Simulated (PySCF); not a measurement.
Input file:

```
{"job": {"kind": "uv", "xc": "wB97X-D", "basis": "def2-SVPD", "nstates": 8, "ntriplets": 3}, "charge": 0, "multiplicity": 1}
C      2.876210    -1.004910    -0.471985
C      1.582755    -0.380773    -0.340399
C      0.491867     0.116940    -0.242491
P     -1.044374     0.974181    -0.031540
C     -2.180350    -0.254807     0.690002
O     -0.940093     2.267250     0.653278
O     -1.609166     1.148578    -1.534166
H      3.643495    -0.346207    -0.067027
H      2.891391    -1.947134     0.074520
H      3.090523    -1.198701    -1.522278
H     -1.807674    -0.551838     1.666451
H     -2.257165    -1.120334     0.040280
H     -3.155128     0.214148     0.803986
H     -1.582969     2.083134    -1.745775
```

Launched as:

```sh
OMP_NUM_THREADS=1 python probes_run.py task.json out
```

Geometry: GFN2-xTB.

These are results of PySCF, wB97X-D/def2-SVPD, SCF density, gas phase, not measurements.

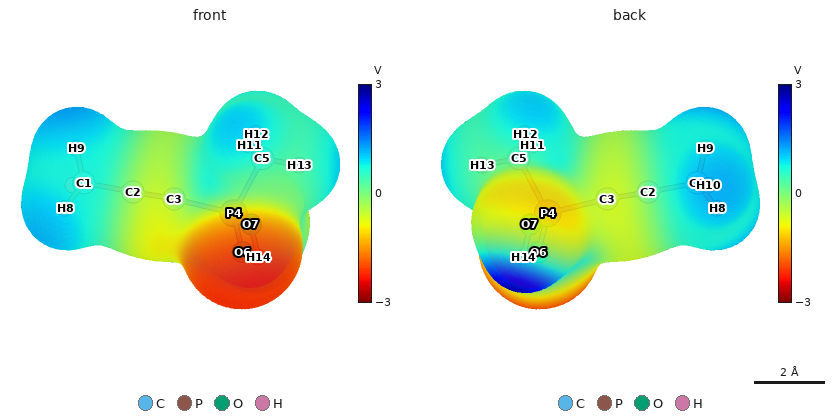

C₄H₇O₂P. The molecular electrostatic potential painted on the density surface at 0.002 e/bohr³, seen from the front and from behind; the colour scale runs from red (negative) to blue (positive).

Which sites attract a positive test charge, and which a negative one?

Answer. A positive charge is drawn to the negative regions and a negative charge to the positive ones. The most negative region (about −2.3 V) lies over O6, the most positive (about +2.5 V) over H14. O6 is a likely acceptor of a hydrogen bond.

What dipole moment does the calculation give?

Answer. Its dipole moment is 3.71 D.

The TDDFT wB97X-D/def2-SVPD run behind this (14 atoms in its input) needed 35 s of wall time on one thread of Arm Neoverse V2, with a peak memory of 0.85 GiB. The host was shared with other jobs.
